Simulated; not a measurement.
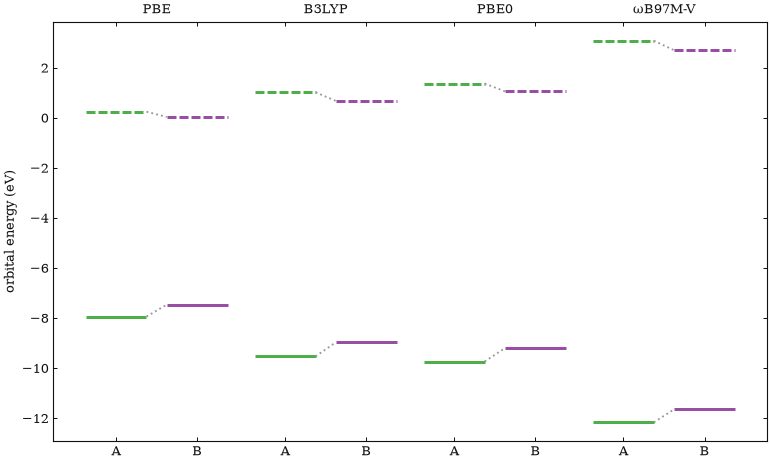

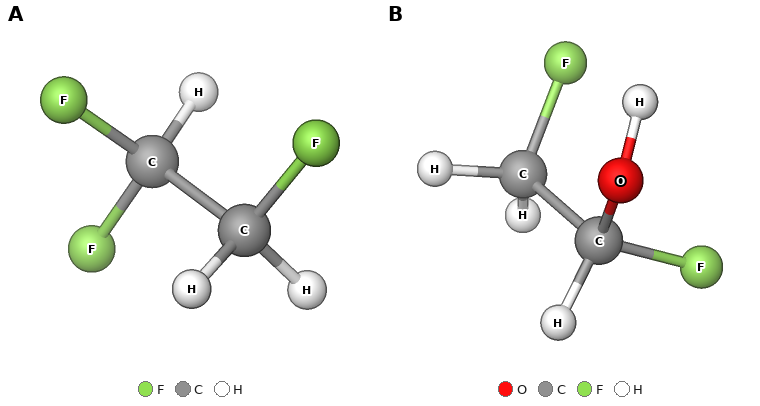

One change: A, C₂H₃F₃ (SMILES FCC(F)F), becomes B, C₂H₄F₂O (SMILES O[C@H](F)CF). F on C is replaced by OH. HOMO (solid) and LUMO (dashed) computed in def2-TZVPP at PBE0-D4/def2-TZVP geometries, both minima by their frequencies, gas phase. Empty levels above zero depend strongly on the basis.

Q: What does the change do to HOMO and LUMO?

A: PBE: the HOMO rises by 0.48 eV, the LUMO falls by 0.21 eV, and the separation goes from 8.18 to 7.50 eV. B3LYP: the HOMO rises by 0.56 eV, the LUMO falls by 0.35 eV, and the separation goes from 10.55 to 9.64 eV. PBE0: the HOMO rises by 0.54 eV, the LUMO falls by 0.32 eV, and the separation goes from 11.11 to 10.25 eV. ωB97M-V: the HOMO rises by 0.52 eV, the LUMO falls by 0.38 eV, and the separation goes from 15.25 to 14.35 eV.

Q: Do the functionals agree on the effect?

A: They agree on the direction for both levels; the HOMO shift lies between 0.48 and 0.56 eV and the LUMO shift between −0.38 and −0.21 eV, while the separations themselves differ by up to 7.1 eV between functionals.

Note: one conformer of each flexible molecule.
